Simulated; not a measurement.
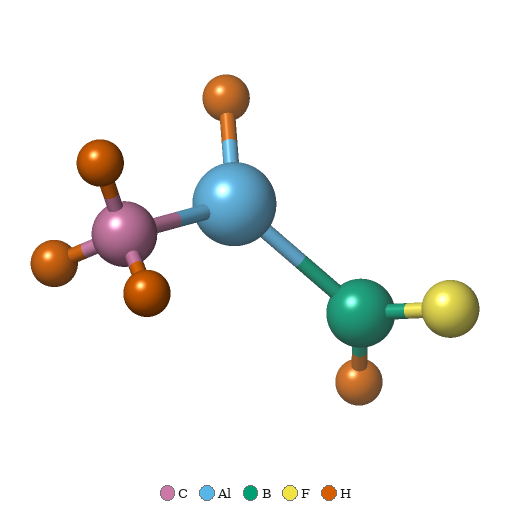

A ball-and-stick model of a molecule.

Computed geometry: PBE0-D4/def2-TZVP optimisation. No frequency run is at hand to confirm it as a minimum.

Identify the structure.

Formula CH₅AlBF. This geometry has C1 symmetry. Coordination: 1 C tetrahedral; 1 Al trigonal planar; 1 B trigonal planar.

The parts below concern this one geometry. Atoms keep their numbers from picture to picture.

**Geometry**

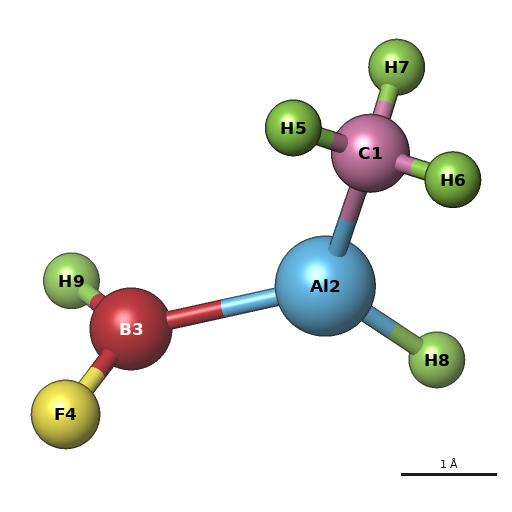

Numbered structure. No frequency run is at hand to confirm it as a minimum.

List the bonds and their lengths.

```
  bond  length (Å)
C1–Al2       1.958
 C1–H5       1.092
 C1–H6       1.094
 C1–H7       1.097
Al2–B3       2.164
Al2–H8       1.597
 B3–F4       1.331
 B3–H9       1.211
```

**Charges**

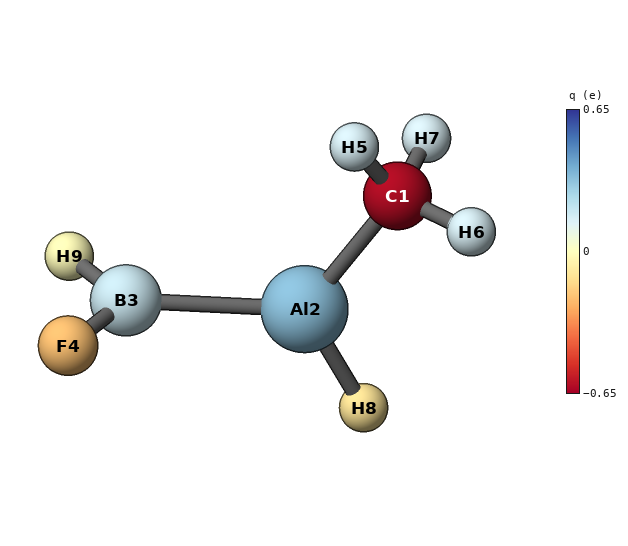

Atoms are coloured by their Mulliken charges. No frequency run is at hand to confirm it as a minimum. Method: RKS PBE0-D4/def2-TZVP.

Which atom carries the highest charge (most positive or least negative)?

Al2 (0.33 e).

And the lowest?

C1 (−0.61 e).

List the Mulliken charges.

| atom | value (e) |
| --- | --- |
| C1 | −0.61 |
| Al2 | 0.33 |
| B3 | 0.18 |
| F4 | −0.21 |
| H5 | 0.14 |
| H6 | 0.15 |
| H7 | 0.14 |
| H8 | −0.11 |
| H9 | −0.01 |

**Electronic properties**

No frequency run is at hand to confirm it as a minimum. Properties computed with RKS PBE0-D4/def2-TZVPP.

Predict the main results.

- HOMO energy (Kohn–Sham orbital): −7.04 eV
- LUMO energy (Kohn–Sham orbital): −1.51 eV
- HOMO–LUMO gap: 5.53 eV
- dispersion correction: −10.2 kJ/mol

**Dipole moment**

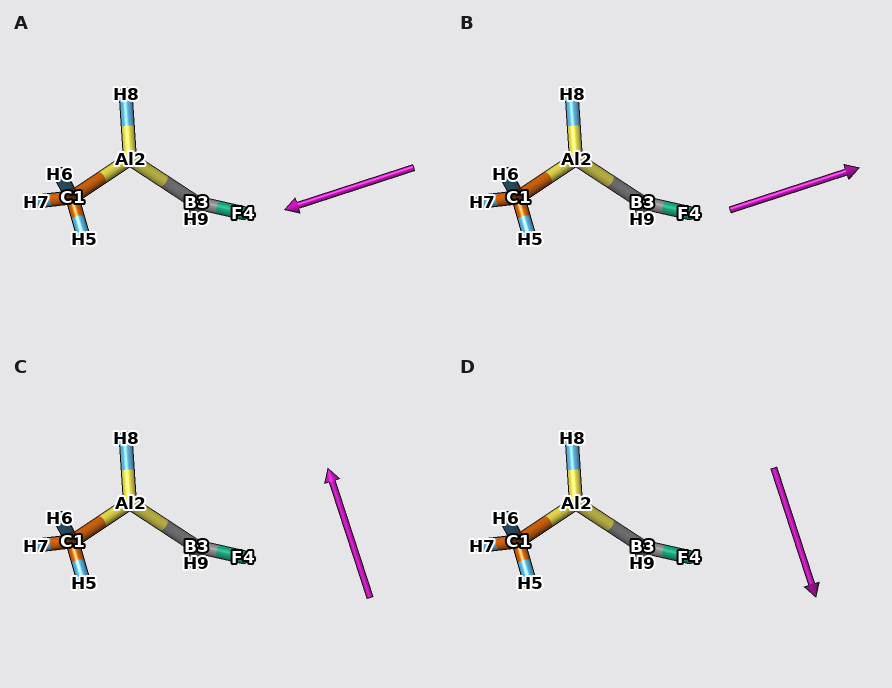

The same molecule four times, each with an arrow. No frequency run is at hand to confirm it as a minimum. Level of theory: RKS PBE0-D4/def2-TZVP.

Which arrow points along the dipole moment, from the negative to the positive end?

A. The dipole moment is 1.02 D; it points from the side of F4 to the side of H7 (the outermost atoms at the two ends).

Mulliken values depend strongly on the basis set and can even reverse the polarity of a bond.

Wall-clock times with 9 atoms in the input: PBE0-D4/def2-TZVPP, 1.6 s; PBE0-D4/def2-TZVP, 20 s. They ran on 2 threads of Intel Xeon 6975P-C. Launch command: `dft run in.yaml --threads 2 --pin off --events-out ev --progress --plain --max-ram 4352MiB`. This isn't a like-for-like benchmark. The hosts were shared, so the times are rough. The program was a development build.
